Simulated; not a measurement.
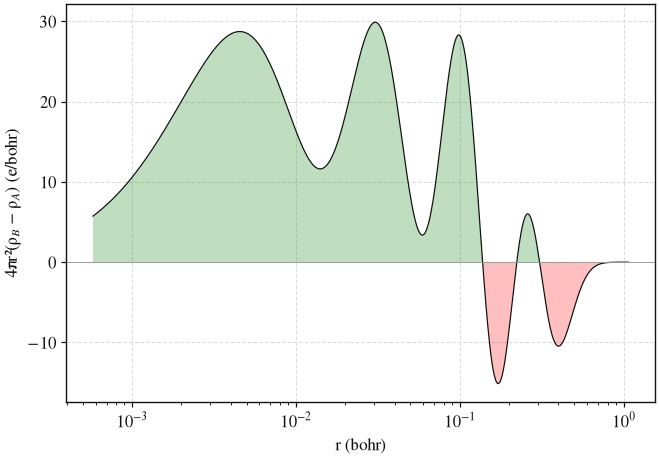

Two nuclei with the same 38 electrons, [Kr] 4d2 (4d3/2: 2), were computed: Am⁵⁷⁺; Fr⁴⁹⁺. Computed with the in-house radial solver: Dirac Kohn-Sham, PBE, spin-unpolarised, spherical densities, point nucleus.

The plot shows the radial density of run B less that of run A; on the logarithmic r axis, areas aren't charges.

### Assign A and B and describe the change of the density.

A is Fr⁴⁹⁺; B is Am⁵⁷⁺. B holds 2.7 electrons more than A where the difference is positive (most at r = 0.030 bohr) and 2.7 electrons fewer where it is negative (most at r = 0.17 bohr), with no net change. The larger nuclear charge draws every shell in.

Of two timed runs behind this, the shorter took 0.14 s of wall time and the longer 0.15 s, on one thread (processor not recorded).
